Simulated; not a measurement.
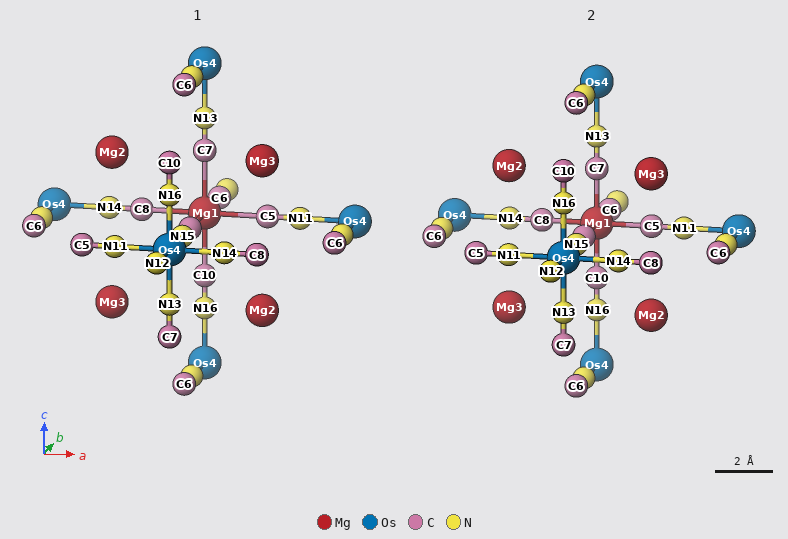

Two geometries of solid Mg₃OsC₆N₆ (a generated structure, set up in Fm-3m) (coarse preliminary run), drawn at one scale. One is the start of a relaxation, the other its converged end. Style: ball-and-stick. Shown: the atoms within 5.8 Å of the atom that moves most (axes of the conventional cell (4 times the calculation's cell)), slightly off an axis. Lengths and directions refer to the drawn axes.

The calculation used DFT PBE, scalar-relativistic, plane waves, PAW. (plane-wave cutoff 420 eV; k-point mesh 4 × 4 × 4; occupations gaussian; smearing width 0.1 eV; collinear spin; cell and atoms relaxed; force threshold 0.04 eV/Å; at most 70 steps)

Which geometry has the lower energy?

Structure 1 is the relaxed one. After 5 accepted moves (7 points after the start) the energy has fallen by 2.183 eV per cell of the calculation. Largest force component: 1.8 eV/Å at the start, 0.019 eV/Å at the end. Pressure: 8.56 GPa at the start and 0.09 GPa at the end. At 2 points the geometry stayed and the basis and grid were re-selected for the new cell (energy shift of 0.176 eV per cell of the calculation at most each time). The largest moves relative to the cell, 0.18 Å, are those of C atoms. By element the largest moves are C 0.18 Å, N 0.12 Å. Mg and Os stay in place. The volume changes by +18.3 %, with a = b = c 10.270 → 10.861 Å (+5.8 %). Among the contacts that change: C–Mg 1.980 → 2.270 Å, C–N 1.170 → 1.177 Å. The space group stays Fm-3m (No. 225). The program noted that the starting moments weren't kept. The run may lie on a higher electronic state than the lowest, so the end point isn't shown to be the ground-state structure. Cost: 3.2 min on 1 thread of Intel(R) Xeon(R) Platinum 8223CL CPU @ 3.00GHz (Skylake/Cascade Lake) (shared host), peak memory 0.85 GiB.
